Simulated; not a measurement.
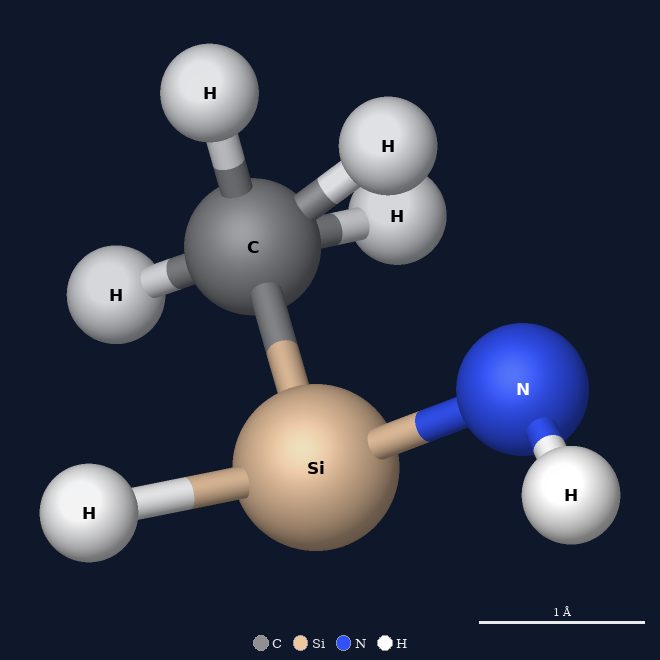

The structure as it stands in the input.

The calculation was set up as follows.

```yaml
crystal:
  periodic: [false, false, false]
  atoms:
    - {symbol: C, position_ang: [-1.089522, 0.594104, -0.139037]}
    - {symbol: Si, position_ang: [0.465248, -0.489796, -0.031796]}
    - {symbol: N, position_ang: [1.689843, 0.343154, 0.703746]}
    - {symbol: H, position_ang: [-1.916309, 0.063557, -0.624382]}
    - {symbol: H, position_ang: [-0.875073, 1.503770, -0.709113]}
    - {symbol: H, position_ang: [-1.408085, 0.895067, 0.864160]}
    - {symbol: H, position_ang: [-0.619456, 1.467698, 0.234421]}
    - {symbol: H, position_ang: [-0.072588, -1.787031, 0.602058]}
    - {symbol: H, position_ang: [2.574599, -0.140242, 0.816425]}
basis:
  gaussian: {orbitals: def2-SVPD}
total_charge: -1
hamiltonian: {xc: pbe, dispersion: d4}
relax: {f_tol: 0.03, max_steps: 250}
```

It was started with:

```sh
dft run in.yaml --threads 2 --pin off --events-out ev --progress --plain --max-ram 4352MiB
```

Output (its end):

```
mean field -10490.27174325 eV, -385.5103760028 hartree, gradient 9.8e-6 eV, S^2 0.000000; 1 other end points of the search recorded, 0 dependent functions left out
the calculation of the forces begins
reference -10490.27179147 eV, -385.5103777748 hartree; 17, 17 occupied and 95, 95 virtual orbitals, 956 factors
Total energy: -10490.41529516 eV, -385.5156514383 hartree
Atom 0 at    -1.422676     1.147821    -0.036325 Å, force    -0.007279     0.015903    -0.003572 eV/Å
Atom 1 at     1.615800    -1.696319     0.544496 Å, force    -0.004364     0.018953    -0.004746 eV/Å
Atom 2 at     1.615764     0.005385     0.457257 Å, force    -0.007657     0.000142    -0.009542 eV/Å
Atom 3 at    -1.914878     0.364234    -0.643042 Å, force    -0.002030     0.004993     0.000781 eV/Å
Atom 4 at    -1.489718     2.119712    -0.566072 Å, force    -0.000714    -0.018176     0.010452 eV/Å
Atom 5 at    -1.943024     1.228662     0.938317 Å, force     0.008586    -0.003807    -0.014115 eV/Å
Atom 6 at    -0.353573     0.866897     0.126649 Å, force     0.001032     0.001002     0.006375 eV/Å
Atom 7 at     0.062466    -1.942633     0.300590 Å, force     0.008583    -0.003627     0.007152 eV/Å
Atom 8 at     2.578495     0.356522     0.594612 Å, force     0.003844    -0.015383     0.007214 eV/Å
Dipole moment:    -0.438180     0.519722    -0.086211 e Å
```

Cost: the calculation behind this (9 atoms in its input) took 43 s on 2 threads of Arm Neoverse V1. The host was shared, so the time is rough. The program was a development build.
